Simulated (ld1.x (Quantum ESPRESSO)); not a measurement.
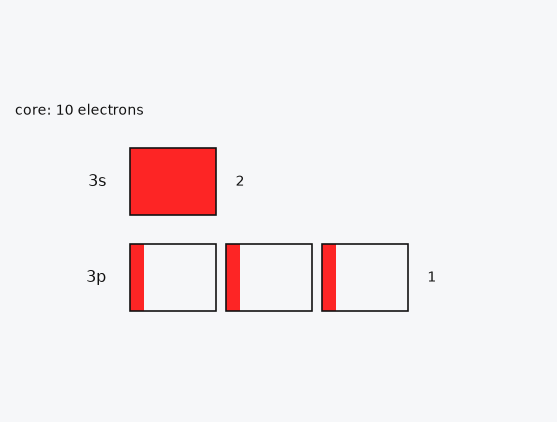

The valence shells of the reference configuration: a box for each of the 2l + 1 orbitals, shaded by the share of the shell that is filled, with the electron count at the right.

# Pseudopotential generation, with input and output: Al

Aluminium (Al, Z = 13), core [Ne], reference valence 3s2 3p1, valence charge 3. Level asked for: PAW potential, LDA (PZ), non-relativistic, made with ld1.x (Quantum ESPRESSO) 7.5.

## The input
```
 &input
   title='Al', zed=13., rel=0, dft='PZ', iswitch=3,
   config='[Ne] 3s2 3p1 3d-2',
   nld=3, rlderiv=3.60, eminld=-3.0, emaxld=5.0, deld=0.02
 /
 &inputp
   pseudotype=3, lpaw=.true., tm=.true., lloc=-1, rcloc=2.45,
   nlcc=.true., new_core_ps=.true., rcore=0.85,
   which_augfun='PSQ', rmatch_augfun_nc=.true.,
   file_pseudopw='Al.UPF', file_wfcaegen='ae.wfc', file_wfcncgen='nc.wfc', file_beta='beta', file_chi='chi', file_wfcusgen='us.wfc'
 /
5
3S  1  0   2.00   0.00  1.00  1.40  0.0
3S  1  0   0.00   0.25  1.00  1.40  0.0
3P  2  1   1.00   0.00  2.35  3.30  0.0
3P  2  1   0.00   0.25  2.35  3.30  0.0
3D  3  2  -2.00   0.25  2.25  3.10  0.0
 &test
   configts(1)='3s2 3p1'
 /
```

Run as:
```bash
ld1.x < Al.in > Al.out
```

## The program's output
```
     Program LD1 v.7.5

     !!!!!!!!!!!!!!!!!!! WARNING !!!!!!!!!!!!!!!!!!!!!!!
     Message from routine ld1_readin:
     US requires at least two energies per channel 3D
     !!!!!!!!!!!!!!!!!!!!!!!!!!!!!!!!!!!!!!!!!!!!!!!!!!!
     --------------------------- All-electron run ----------------------------

     Al

     atomic number is 13.00
     dft =PZ   lsd =0 sic =0 latt =0  beta=0.20 tr2=1.0E-14
     Exchange-correlation= PZ
                           (   1   1   0   0   0   0   0)
     mesh =1135 r(mesh) = 100.48924 a.u. xmin = -7.00 dx = 0.01250
     1 Ry =  13.60569312 eV

     n l     nl                  e(Ry)          e(Ha)          e(eV)
     1 0     1S 1( 2.00)      -110.3120       -55.1560     -1500.8717
     2 0     2S 1( 2.00)        -7.8681        -3.9341      -107.0516
     2 1     2P 1( 6.00)        -5.1266        -2.5633       -69.7510
     3 0     3S 1( 2.00)        -0.5742        -0.2871        -7.8122
     3 1     3P 1( 1.00)        -0.2055        -0.1028        -2.7965

     final scf error:  5.8E-15 reached in  21 iterations

     Etot =    -482.618011 Ry,    -241.309006 Ha,   -6566.352557 eV

     Ekin =     481.327863 Ry,     240.663932 Ha,    6548.799196 eV
     Encl =   -1154.410176 Ry,    -577.205088 Ha,  -15706.550588 eV
     Eh   =     225.339071 Ry,     112.669535 Ha,    3065.894246 eV
     Exc  =     -34.874769 Ry,     -17.437385 Ha,    -474.495411 eV

     normalization and overlap integrals

     s(1S/1S) =  1.000000  <r> =   0.1210  <r2> =    0.0197  r(max) =   0.0789
     s(2S/2S) =  1.000000  <r> =   0.6310  <r2> =    0.4777  r(max) =   0.5016
     s(2P/2P) =  1.000000  <r> =   0.6051  <r2> =    0.4661  r(max) =   0.4264
     s(3S/3S) =  1.000000  <r> =   2.5388  <r2> =    7.5466  r(max) =   2.0597
     s(3P/3P) =  1.000000  <r> =   3.4362  <r2> =   14.2348  r(max) =   2.6447

     ------------------------ End of All-electron run ------------------------

     --------------------- Generating PAW atomic setup --------------------

      Generating local potential from pseudized AE potential:
      Matching radius rcloc =   2.4500

      Local pseudo, rcloc= 2.423 Estimated cut-off energy=     4.08 Ry

      Computing core charge for nlcc:

       r > 0.86 : true rho core
      Core charge pseudized with two Bessel functions
      Integrated core pseudo-charge :   7.45
      Wfc-us  3S rcutus= 1.398  Estimated cut-off energy=    60.11 Ry
      Wfc-us  3S rcutus= 1.398  Estimated cut-off energy=    60.97 Ry
      Wfc-us  3P rcutus= 3.271  Estimated cut-off energy=     7.20 Ry
      Wfc-us  3P rcutus= 3.271  Estimated cut-off energy=     9.00 Ry
      Wfc-us  3D rcutus= 3.111  Estimated cut-off energy=    11.16 Ry

     Required augmentation: PSQ   radius:    3.300000

     Q pseudized with Bessel functions
     Expected ecutrho=     272.4172 due to l1=  0   l2=  1

     Estimated PAW energy =  -37.223400 Ryd

     The PAW screened D coefficients
    -3.08173    -4.70787     0.00000     0.00000     0.00000
    -4.70787    -7.18856     0.00000     0.00000     0.00000
     0.00000     0.00000     0.08685     0.07313     0.00000
     0.00000     0.00000     0.07313     0.06476     0.00000
     0.00000     0.00000     0.00000     0.00000    -0.01550

     The PAW descreened D coefficients (US)
    -4.21663    -6.38496     0.00000     0.00000     0.00000
    -6.38496    -9.66706     0.00000     0.00000     0.00000
     0.00000     0.00000     0.08720     0.07927     0.00000
     0.00000     0.00000     0.07927     0.07459     0.00000
     0.00000     0.00000     0.00000     0.00000     0.00749

     ------------------- End of pseudopotential generation -------------------

     --------------------------- All-electron run ----------------------------

     Al

     atomic number is 13.00
     dft = SLA  PZ   NOGX NOGC   lsd =0 sic =0 latt =0  beta=0.20 tr2=1.0E-14
     Exchange-correlation=  SLA  PZ   NOGX NOGC
                           (   1   1   0   0   0   0   0)
     mesh =1135 r(mesh) = 100.48924 a.u. xmin = -7.00 dx = 0.01250
     1 Ry =  13.60569312 eV

     n l     nl                  e(Ry)          e(Ha)          e(eV)
     1 0     1S 1( 2.00)      -110.3120       -55.1560     -1500.8717
     2 0     2S 1( 2.00)        -7.8681        -3.9341      -107.0516
     2 1     2P 1( 6.00)        -5.1266        -2.5633       -69.7510
     3 0     3S 1( 2.00)        -0.5742        -0.2871        -7.8122
     3 1     3P 1( 1.00)        -0.2055        -0.1028        -2.7965

     final scf error:  5.8E-15 reached in  21 iterations

     Etot =    -482.618011 Ry,    -241.309006 Ha,   -6566.352557 eV

     Ekin =     481.327863 Ry,     240.663932 Ha,    6548.799196 eV
     Encl =   -1154.410176 Ry,    -577.205088 Ha,  -15706.550588 eV
     Eh   =     225.339071 Ry,     112.669535 Ha,    3065.894246 eV
     Exc  =     -34.874769 Ry,     -17.437385 Ha,    -474.495411 eV

     normalization and overlap integrals

     s(1S/1S) =  1.000000  <r> =   0.1210  <r2> =    0.0197  r(max) =   0.0789
     s(2S/2S) =  1.000000  <r> =   0.6310  <r2> =    0.4777  r(max) =   0.5016
     s(2P/2P) =  1.000000  <r> =   0.6051  <r2> =    0.4661  r(max) =   0.4264
     s(3S/3S) =  1.000000  <r> =   2.5388  <r2> =    7.5466  r(max) =   2.0597
     s(3P/3P) =  1.000000  <r> =   3.4362  <r2> =   14.2348  r(max) =   2.6447

     ------------------------ End of All-electron run ------------------------

     Computing logarithmic derivative in   3.59240

       Warning: n=1, l=0 expected 0 nodes, found 1
       Setting wfc to zero for this iteration
       (This warning will only be printed once per wavefunction)

       Zero norm: self consistency problem; state:  1 (l=  0, j=0.0)

 %%%%%%%%%%%%%%%%%%%%%%%%%%%%%%%%%%%%%%%%%%%%%%%%%%%%%%%%%%%%%%%%%%%%%%%%%%%%%%
     Error in routine new_paw_hamiltonian (1):
     negative rho
 %%%%%%%%%%%%%%%%%%%%%%%%%%%%%%%%%%%%%%%%%%%%%%%%%%%%%%%%%%%%%%%%%%%%%%%%%%%%%%

     stopping ...
```

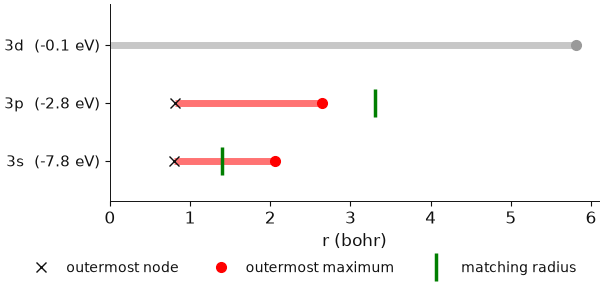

Outer shells of the all-electron reference atom: each bar runs from the outermost node (or the nucleus) to the outermost maximum of u(r); the tick is the radius chosen for the pseudo-wave. Shells without a tick have no pseudo-wave of their own. Levels, nodes and maxima are from ld1.x, non-relativistic.

- Radii against the shells: 3s: 1.40 bohr, between node and maximum; 3p: 3.30 bohr, outside the maximum.

## What the run reported

- outcome: ended with an error
- hardware: 1 CPU thread, shared host

## What went wrong

The generator stopped with the message “new_paw_hamiltonian: negative rho”. In words: the spherical valence density built from the smooth waves and the augmentation charge turned negative at some radius.

Time and hardware: the run behind this lasted 0.24 s of wall time on one thread (processor not recorded).
